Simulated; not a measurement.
## Density-of-states calculation, with input and output: Ti7Al8Cu5

- system: Ti7Al8Cu5 (20 atoms in the cell)
- method: DFT PBE, scalar-relativistic, plane waves, PAW, no spin polarisation

The structure was built on a prototype by a generator; it need not be a known phase. It belongs to a series of runs on one base structure; here: elements placed on the fcc lattice at random, relaxed.

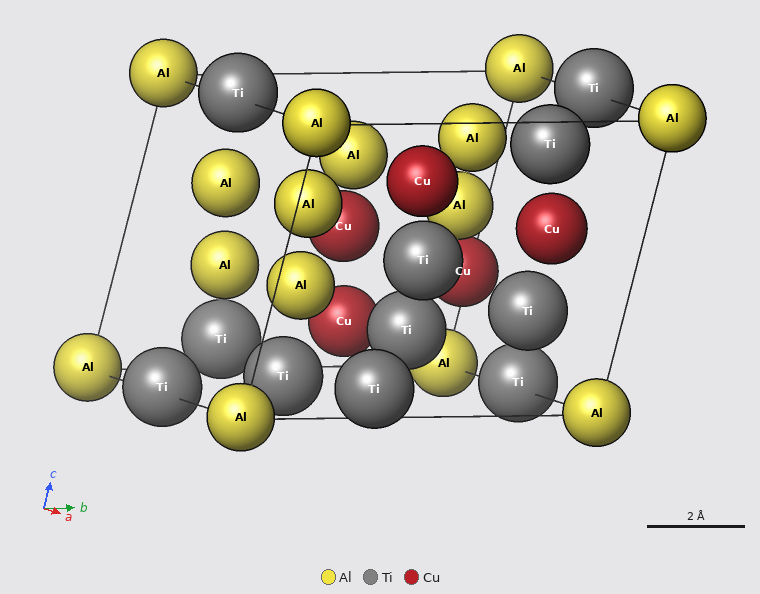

Fig. 1: The input geometry (spheres-only view of the cell of the calculation, set on other vectors, seen slightly off an axis). An atom can appear more than once, as a periodic image.

Input:
```yaml
crystal:
  lattice:
    - [-6.337289, 3.484908, 2.130535]
    - [6.335891, 3.516024, -2.204766]
    - [-2.020386, -3.445429, -6.192785]
  atoms:
    - { symbol: Al, position: [0.1053829314, 0.7017516477, 0.7838444304] }
    - { symbol: Al, position: [0.6133541111, 0.4796642373, 0.6681904591] }
    - { symbol: Al, position: [0.3882251293, 0.778522348, 0.2023037142] }
    - { symbol: Al, position: [0.9439172702, 0.9591046366, 0.9743515816] }
    - { symbol: Al, position: [0.827758766, 0.6155961215, 0.4089789638] }
    - { symbol: Al, position: [0.4515885566, 0.1570335564, 0.1022133852] }
    - { symbol: Al, position: [0.9179292828, 0.3167185857, 0.2149719541] }
    - { symbol: Al, position: [0.9487950115, 0.6424400447, 0.0815559429] }
    - { symbol: Ti, position: [0.0435786296, 0.3415412559, 0.8857345378] }
    - { symbol: Ti, position: [0.1813648968, 0.0902620788, 0.7101656935] }
    - { symbol: Ti, position: [0.2241989872, 0.4441633302, 0.6056359675] }
    - { symbol: Ti, position: [0.346837003, 0.4190411217, 0.2794733982] }
    - { symbol: Ti, position: [0.728391974, 0.2231213584, 0.4987042094] }
    - { symbol: Ti, position: [0.8627562946, 0.9673257203, 0.3343744938] }
    - { symbol: Ti, position: [0.5176827676, 0.5371745555, 0.0016748454] }
    - { symbol: Cu, position: [0.5509389883, 0.8901336999, 0.9297990131] }
    - { symbol: Cu, position: [0.2908683766, 0.8037977015, 0.5203839927] }
    - { symbol: Cu, position: [0.6147480012, 0.2140988404, 0.8336346762] }
    - { symbol: Cu, position: [0.6724421675, 0.8528819676, 0.6136694493] }
    - { symbol: Cu, position: [0.2713951604, 0.0644470301, 0.3645954061] }
basis:
  ecutwfc: 420
kpoints:
  mp_grid: { grid: [6, 6, 5] }
hamiltonian:
  xc: pbe
scf:
  occupations: { method: gaussian, width: 0.1 }
  n_extra_bands: 10
output:
  forces: true
  stress: true
  eigenvalues: true
  populations: true
  dos:
    method: { smearing: { sigma: 0.1, scheme: gaussian } }
    projected: true
    de: 0.02
```

Command:
```bash
dft run input.yaml --threads 4 --pin off --max-ram 9216MiB --backend cpu --events-out ev --progress --plain --runs-dir out
```

Output:
```
scf.n_extra_bands = 10 over 102 filled bands (N_el = 203.0): the run solves 112 bands
Engine: dft, x86_64-unknown-linux-gnu
Pseudopotentials: kind: paw
Pseudopotential: Al, paw, valence charge 3, recommended cutoff 420 eV (normal), Al.paw
Pseudopotential: Ti, paw, valence charge 12, recommended cutoff 420 eV (normal), Ti.paw
Pseudopotential: Cu, paw, valence charge 19, recommended cutoff 420 eV (normal), Cu.paw
Functional definition: PBE
  parameter kappa = 0.804
  parameter beta = 0.06672455060314922
  exchange = pbe_x(kappa = kappa, mu = beta*pi^2/3)
  correlation = pbe_c(beta = beta)
Crystal: 20 atoms, lattice volume = 307.014 Å³
Basis set: ecut = 420 eV, 6043 PW (Γ), exchange–correlation on 108×108×100 points (8 copies of the dense FFT grid, shifted against one another)
Bands: 112, of which v1, the nominal top of the filled ones, is band 102 counted from 1 (101 counted from 0)
Symmetry: 1 space group operations
Space group: P1 (ITA 1), of the structure as read, at distance tolerance 6.7e-5 Å
k-points: 92 of 180 (time reversal used)
Non-local potential: Al, projectors of the file, l = 0: 2, l = 1: 2, l = 2: 1
Non-local potential: Ti, projectors of the file, l = 0: 3, l = 1: 2, l = 2: 3, l = 3: 1
Non-local potential: Cu, projectors of the file, l = 0: 3, l = 1: 2, l = 2: 3, l = 3: 1
PAW form: soft (Blöchl's): semilocal exchange-correlation on the pseudo side does not see the compensation charge
PAW one-centre angular grid: Al, 110 points (default); XC on 64 Gauss nodes
PAW one-centre angular grid: Ti, 590 points (default); XC on 64 Gauss nodes
PAW one-centre angular grid: Cu, 590 points (default); XC on 64 Gauss nodes
Initial density: superposition of atomic densities (neutral atoms: chi_scale 0, normalization atom), corrected by the library's trained network
Initial wavefunctions: pseudopotential atomic-orbital guess
Functional: x = pbe(κ = 0.804, μ = 0.2195149727645171), c = pbe(β = 0.06672455060314922)
SCF iter   1: F=—  HF=-54927.382228 eV  |F-HF|=—  |Δ(HF+E_count)|=         —  Δρ=5.64e-3  dr2=1.24e-1  ethr=1.77e-3  ⟨swp⟩=6.8  Hψ=40245  notcnv=0
preconditioner: auto → Kerker (q_TF=auto, 2.547 Å⁻¹)  [metal: Δε(μ)=0.004 eV  Ē_g=3.855 eV  σ=0.100 eV  W_gap=0.02  n_scr=72 (ndim 8)  ℏωp=21.9 eV  f_vac=0.000  D(μ)=14.58/eV (n_scr^D=140)]
SCF iter   2: F=—  HF=-54927.386519 eV  |F-HF|=—  |Δ(HF+E_count)|=   4.29e-3  Δρ=2.53e-3  dr2=2.02e-2  ethr=6.13e-5  ⟨swp⟩=1.9  Hψ=13539  notcnv=0
SCF iter   3: F=—  HF=-54927.385211 eV  |F-HF|=—  |Δ(HF+E_count)|=   1.31e-3  Δρ=1.75e-3  dr2=8.64e-3  ethr=9.97e-6  ⟨swp⟩=2.0  Hψ=17475  notcnv=0
SCF iter   4: F=—  HF=-54927.384212 eV  |F-HF|=—  |Δ(HF+E_count)|=   9.98e-4  Δρ=6.36e-4  dr2=1.31e-3  ethr=4.26e-6  ⟨swp⟩=2.0  Hψ=13850  notcnv=0
SCF iter   5: F=—  HF=-54927.384071 eV  |F-HF|=—  |Δ(HF+E_count)|=   1.41e-4  Δρ=1.82e-4  dr2=1.48e-4  ethr=6.48e-7  ⟨swp⟩=2.0  Hψ=15142  notcnv=0
SCF iter   6: F=—  HF=-54927.384046 eV  |F-HF|=—  |Δ(HF+E_count)|=   2.57e-5  Δρ=9.56e-5  dr2=2.44e-5  ethr=7.30e-8  ⟨swp⟩=2.1  Hψ=15702  notcnv=0
SCF iter   7: F=—  HF=-54927.383930 eV  |F-HF|=—  |Δ(HF+E_count)|=   1.16e-4  Δρ=7.12e-5  dr2=1.05e-5  ethr=1.20e-8  ⟨swp⟩=2.0  Hψ=19373  notcnv=0
SCF iter   8: F=—  HF=-54927.383928 eV  |F-HF|=—  |Δ(HF+E_count)|=   1.76e-6  Δρ=1.29e-5  dr2=5.05e-7  ethr=5.17e-9  ⟨swp⟩=2.0  Hψ=13295  notcnv=0
SCF iter   9: F=—  HF=-54927.383928 eV  |F-HF|=—  |Δ(HF+E_count)|=   7.49e-8  Δρ=8.59e-6  dr2=2.27e-7  ethr=4.93e-11  ⟨swp⟩=8.6  Hψ=39844  notcnv=0
SCF iter  10: F=-54927.383928 eV  HF=-54927.383928 eV  |F-HF|=1.11e-7  |Δ(HF+E_count)|=   1.73e-8  Δρ=6.55e-6  dr2=8.43e-8  ethr=4.93e-11  ⟨swp⟩=2.0  Hψ=38821  notcnv=0
SCF 1 converged in 10 iterations: F = -54927.383928 eV  dr2 = 8.43e-8
  greatest PAW one-centre occupation: 1.000 electrons in one spin orbital (limit 2), on the Cu atom at site 16 (counted from 0), in its partial waves of l = 0
```

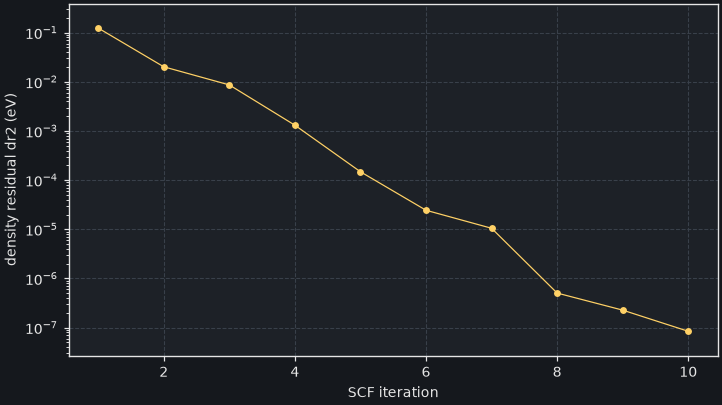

Fig. 2: Convergence of the self-consistent field: density residual dr2 against the SCF iteration. The residual falls at every step.

```
SCF converged after 10 iterations
Free energy (F): -54927.383928 eV
Harris-Foulkes:  -54927.383928 eV  (|F-HF|=1.11e-7)
Internal energy: -54927.310134 eV  (E = F + TS)
E sigma→0 (E₀):  -54927.347031 eV
Entropy (-TS):   -0.073794 eV (-3.690 meV/atom)
Fermi energy:    11.794525 eV
--- Per-component energies (eV) ---
  E_band       = -3350.903306
  E_kinetic    = 3592.781967
  E_local      = -37278.636987  (includes V_loc(G=0)·N_el)
  E_nonlocal   = 2075.956074
  E_hartree    = 16696.756933
  E_xc         = -1451.604390
  E_vxc        = -1667.905908  (∫ρ·V_xc dr)
  E_paw        = -19377.160086  (= ΣΔE_a)
  E_vpaw       = -3466.599608  (= ΣTr[D̂ρ^β])
  E_aug_tail   = 0.002271  (compensation charges beyond the density's cutoff)
  E_ewald      = -19185.405916
  E_smearing   = -0.073794  (= −TS)
  E_closure    = 0.000000  (closes the sum)
  Σ components = -54927.383928   (vs F -54927.383928, Δ=0.00e0)
--- Forces (eV/Å), atoms counted from 1 ---
  atom   1  Al     0.01608654    -0.00203567     0.00696212
  atom   2  Al    -0.00804661     0.03419424    -0.00021862
  atom   3  Al    -0.01116271    -0.01333533    -0.00426855
  atom   4  Al    -0.01732739     0.00037365    -0.00616306
  atom   5  Al     0.00806279    -0.00574624    -0.00823644
  atom   6  Al     0.00928145     0.00432589     0.00812295
  atom   7  Al    -0.00204537     0.01109442     0.00078633
  atom   8  Al     0.02444466    -0.00567085     0.02375600
  atom   9  Ti    -0.00508503    -0.01637686    -0.01114458
  atom  10  Ti    -0.01359619    -0.01833158    -0.01494437
  atom  11  Ti     0.01220698     0.00247664     0.00846300
  atom  12  Ti    -0.00307224    -0.00669288     0.01321812
  atom  13  Ti     0.00679463     0.02663972    -0.01803514
  atom  14  Ti     0.00640005     0.00944293     0.00180122
  atom  15  Ti    -0.00877917     0.00164431     0.00491606
  atom  16  Cu     0.00202250    -0.00214981    -0.00746090
  atom  17  Cu    -0.01785188     0.00560518    -0.00765663
  atom  18  Cu    -0.00261970     0.00567721     0.00247418
  atom  19  Cu    -0.00382383    -0.00624410     0.00493814
  atom  20  Cu     0.00813196    -0.02493547     0.00265822
  max |Σ_I F_I| component: 4.46e-5 eV/Å
--- Stress (GPa, compression-positive) ---
        0.027191       0.107472      -0.011835
        0.107472      -0.048685      -0.111165
       -0.011835      -0.111165       0.014965
  P = ⅓ Tr σ = -0.0022 GPa (-0.022 kbar)
--- Band table (eV; the first three rows and the last of 92) ---
  k-point 0: bands = ["-101.2978", "-101.2888", "-101.2743", "-101.1337", "-100.9067", "-58.6981", "-58.6703", "-58.6635", "-58.6561", "-58.6492", "-58.6473", "-58.6247", "-58.6244", "-58.5901", "-58.5562", "-58.4906", "-58.4436", "-58.3019", "-58.2872", "-58.2126", "-44.9109", "-44.8750", "-44.8169", "-44.8037", "-44.7750", "-44.7253", "-44.6465", "-21.3490", "-21.2957", "-21.2804", "-21.2621", "-21.2550", "-21.2269", "-21.1956", "-21.1630", "-21.1399", "-21.1261", "-21.0811", "-21.0733", "-21.0485", "-21.0138", "-21.0057", "-20.9817", "-20.9690", "-20.9090", "-20.8660", "-20.7339", "-20.7100", "2.2595", "5.0310", "5.3674", "5.7422", "5.8329", "5.9454", "6.1428", "6.4954", "7.0611", "7.1706", "7.5021", "7.7123", "7.8572", "7.9399", "8.0053", "8.0772", "8.1116", "8.1445", "8.2254", "8.2376", "8.3070", "8.4191", "8.4328", "8.4802", "8.5571", "8.5988", "8.7402", "8.7695", "8.7984", "8.8325", "8.9205", "8.9314", "9.0190", "9.0858", "9.1350", "9.2004", "9.3000", "9.4376", "9.7285", "9.8032", "10.0421", "10.1718", "10.3298", "10.5623", "10.6393", "10.8257", "10.9414", "11.0820", "11.3949", "11.4175", "11.5443", "11.7773", "11.9264", "11.9617", "12.1535", "12.2986", "12.4165", "12.4435", "12.5887", "12.6863", "12.9267", "13.0184", "13.1172", "13.1329"]
  k-point 1: bands = ["-101.2978", "-101.2888", "-101.2743", "-101.1337", "-100.9067", "-58.6981", "-58.6703", "-58.6635", "-58.6561", "-58.6492", "-58.6473", "-58.6247", "-58.6244", "-58.5901", "-58.5562", "-58.4906", "-58.4436", "-58.3019", "-58.2872", "-58.2126", "-44.9107", "-44.8740", "-44.8188", "-44.8013", "-44.7777", "-44.7250", "-44.6457", "-21.3459", "-21.2965", "-21.2875", "-21.2717", "-21.2562", "-21.2246", "-21.1992", "-21.1625", "-21.1401", "-21.1353", "-21.0748", "-21.0654", "-21.0418", "-21.0153", "-21.0013", "-20.9708", "-20.9623", "-20.9079", "-20.8633", "-20.7409", "-20.7225", "2.3863", "4.4097", "5.4087", "5.6064", "5.8797", "5.9461", "6.5870", "6.6688", "7.0993", "7.3743", "7.4203", "7.6834", "7.7764", "7.9210", "8.0144", "8.0579", "8.1036", "8.1822", "8.2045", "8.2834", "8.3185", "8.3888", "8.4585", "8.5268", "8.5464", "8.6294", "8.7015", "8.7301", "8.8039", "8.8542", "8.9285", "8.9901", "9.0069", "9.0710", "9.1479", "9.2376", "9.3041", "9.4549", "9.5325", "9.8731", "10.1535", "10.3032", "10.4482", "10.5212", "10.7081", "10.8634", "10.9543", "11.1028", "11.1834", "11.3092", "11.5464", "11.7562", "11.8686", "11.9240", "12.0195", "12.2556", "12.3227", "12.5169", "12.5929", "12.7182", "12.7982", "12.9387", "13.0192", "13.1987"]
  k-point 2: bands = ["-101.2978", "-101.2888", "-101.2743", "-101.1337", "-100.9067", "-58.6981", "-58.6703", "-58.6635", "-58.6561", "-58.6492", "-58.6473", "-58.6247", "-58.6244", "-58.5901", "-58.5562", "-58.4906", "-58.4436", "-58.3019", "-58.2872", "-58.2126", "-44.9104", "-44.8724", "-44.8216", "-44.7964", "-44.7834", "-44.7245", "-44.6446", "-21.3349", "-21.3141", "-21.2944", "-21.2776", "-21.2593", "-21.2183", "-21.2061", "-21.1702", "-21.1426", "-21.1342", "-21.0713", "-21.0556", "-21.0292", "-21.0210", "-20.9901", "-20.9738", "-20.9340", "-20.9019", "-20.8552", "-20.7547", "-20.7475", "2.7139", "3.6626", "5.4173", "5.4575", "5.8741", "6.0673", "6.6882", "6.8980", "7.1594", "7.3682", "7.5792", "7.7450", "7.7822", "7.9379", "8.0268", "8.0779", "8.0899", "8.2108", "8.2370", "8.3029", "8.3356", "8.4056", "8.4525", "8.5038", "8.5188", "8.6478", "8.6868", "8.7584", "8.8246", "8.8856", "8.9785", "9.0228", "9.0505", "9.1145", "9.1714", "9.2630", "9.3401", "9.5561", "9.7541", "9.7845", "10.1115", "10.2390", "10.3890", "10.5863", "10.6696", "10.8699", "10.9299", "10.9923", "11.1593", "11.3221", "11.4908", "11.5824", "11.7158", "11.8377", "11.9208", "11.9778", "12.3544", "12.4550", "12.5698", "12.7308", "12.8985", "12.9773", "13.0958", "13.1483"]
  k-point 91: bands = ["-101.2978", "-101.2888", "-101.2743", "-101.1337", "-100.9067", "-58.6981", "-58.6703", "-58.6635", "-58.6561", "-58.6492", "-58.6473", "-58.6247", "-58.6244", "-58.5901", "-58.5562", "-58.4906", "-58.4436", "-58.3019", "-58.2872", "-58.2126", "-44.9104", "-44.8724", "-44.8216", "-44.7964", "-44.7834", "-44.7245", "-44.6446", "-21.3347", "-21.3139", "-21.2935", "-21.2771", "-21.2588", "-21.2179", "-21.2065", "-21.1712", "-21.1437", "-21.1338", "-21.0714", "-21.0561", "-21.0292", "-21.0207", "-20.9903", "-20.9739", "-20.9340", "-20.9019", "-20.8553", "-20.7547", "-20.7474", "3.0568", "3.9115", "4.3993", "5.0817", "5.3348", "5.8822", "7.0094", "7.3755", "7.4993", "7.5539", "7.7485", "7.8034", "7.8943", "7.9663", "8.0059", "8.1153", "8.1615", "8.2046", "8.2533", "8.3217", "8.3878", "8.3975", "8.4813", "8.5255", "8.5579", "8.6393", "8.7068", "8.7557", "8.8283", "8.9221", "8.9932", "9.0269", "9.1447", "9.1856", "9.3792", "9.5076", "9.6340", "9.6814", "9.7685", "9.8580", "10.0686", "10.2255", "10.3298", "10.4785", "10.6588", "10.7735", "10.8679", "11.0400", "11.2189", "11.3123", "11.3597", "11.4494", "11.5738", "11.7384", "11.9687", "12.0940", "12.1819", "12.3478", "12.3944", "12.7337", "12.8592", "12.8890", "13.0416", "13.1106"]
--- Löwdin populations: 20 sites ---
  site symbol       q [e]
     0     Al      3.4364
     1     Al      3.5358
     2     Al      3.5622
     3     Al      3.4846
     4     Al      3.4089
     5     Al      3.4149
     6     Al      3.4956
     7     Al      3.2658
     8     Ti     11.6258
     9     Ti     11.6359
    10     Ti     11.6568
    11     Ti     11.5932
    12     Ti     11.6172
    13     Ti     11.6206
    14     Ti     11.6104
    15     Cu     18.4623
    16     Cu     18.5181
    17     Cu     18.5143
    18     Cu     18.5230
    19     Cu     18.4789
  spilling = 0.007582 (of n_electrons = 203.000000)
```

File populations.tsv:
```
# site	symbol	l	j	q
# orbitals = lowdin
# n_electrons = 203.000000
# spilling = 0.007582
0	Al	0_3S	-	0.972557
0	Al	1_3P	-	2.463850
1	Al	0_3S	-	1.022520
1	Al	1_3P	-	2.513290
2	Al	0_3S	-	1.042623
2	Al	1_3P	-	2.519588
3	Al	0_3S	-	1.008845
3	Al	1_3P	-	2.475743
4	Al	0_3S	-	0.948259
4	Al	1_3P	-	2.460675
5	Al	0_3S	-	1.025381
5	Al	1_3P	-	2.389504
6	Al	0_3S	-	1.002969
6	Al	1_3P	-	2.492601
7	Al	0_3S	-	0.940401
7	Al	1_3P	-	2.325431
8	Ti	0_3S	-	1.888054
8	Ti	0_4S	-	0.706309
8	Ti	1_3P	-	5.986819
8	Ti	2_3D	-	3.044654
9	Ti	0_3S	-	1.898440
9	Ti	0_4S	-	0.701636
9	Ti	1_3P	-	5.987488
9	Ti	2_3D	-	3.048353
10	Ti	0_3S	-	1.891023
10	Ti	0_4S	-	0.761777
10	Ti	1_3P	-	5.985236
10	Ti	2_3D	-	3.018792
11	Ti	0_3S	-	1.875741
11	Ti	0_4S	-	0.629171
11	Ti	1_3P	-	5.984040
11	Ti	2_3D	-	3.104284
12	Ti	0_3S	-	1.887925
12	Ti	0_4S	-	0.681246
12	Ti	1_3P	-	5.987114
12	Ti	2_3D	-	3.060885
13	Ti	0_3S	-	1.886498
13	Ti	0_4S	-	0.699512
13	Ti	1_3P	-	5.985130
13	Ti	2_3D	-	3.049494
14	Ti	0_3S	-	1.882428
14	Ti	0_4S	-	0.697887
14	Ti	1_3P	-	5.984619
14	Ti	2_3D	-	3.045498
15	Cu	0_3S	-	1.990211
15	Cu	0_4S	-	0.764893
15	Cu	1_3P	-	5.996881
15	Cu	2_3D	-	9.710355
16	Cu	0_3S	-	1.992081
16	Cu	0_4S	-	0.810231
16	Cu	1_3P	-	5.997447
16	Cu	2_3D	-	9.718364
17	Cu	0_3S	-	1.990579
17	Cu	0_4S	-	0.827463
17	Cu	1_3P	-	5.996880
17	Cu	2_3D	-	9.699348
18	Cu	0_3S	-	1.992864
18	Cu	0_4S	-	0.834943
18	Cu	1_3P	-	5.997552
18	Cu	2_3D	-	9.697598
19	Cu	0_3S	-	1.990343
19	Cu	0_4S	-	0.809044
19	Cu	1_3P	-	5.996826
19	Cu	2_3D	-	9.682661
```

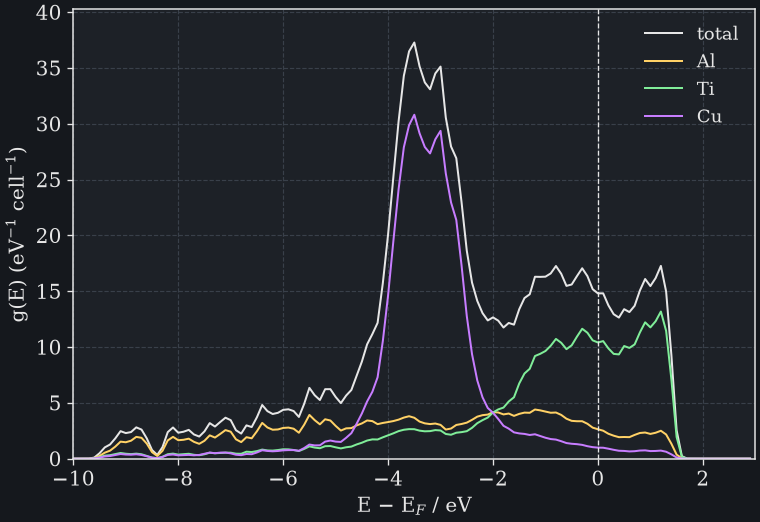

Fig. 3: Density of states (projected on Löwdin-orthogonalised atomic shells), with energies from the Fermi level. There are states at the Fermi level: a metal at this level of theory.

Results in brief:

| quantity | value |
| --- | --- |
| outcome | converged |
| space group (tolerance 0.01 Å) | P1 (1) |
| electrons treated | 203 |
| free energy | −54927.3839 eV |
| Fermi energy | 11.795 eV |
| gap on the k-point mesh | none (metallic) |
| pressure | 0.00 GPa |
| largest force (length of the vector) | 0.035 eV/Å |
| hardware | 4 threads of Intel Xeon (Granite Rapids), 32 GiB of memory available, shared host |
| wall time | 97 s (CPU time 6.3 min) |
| peak memory | 2.5 GiB |
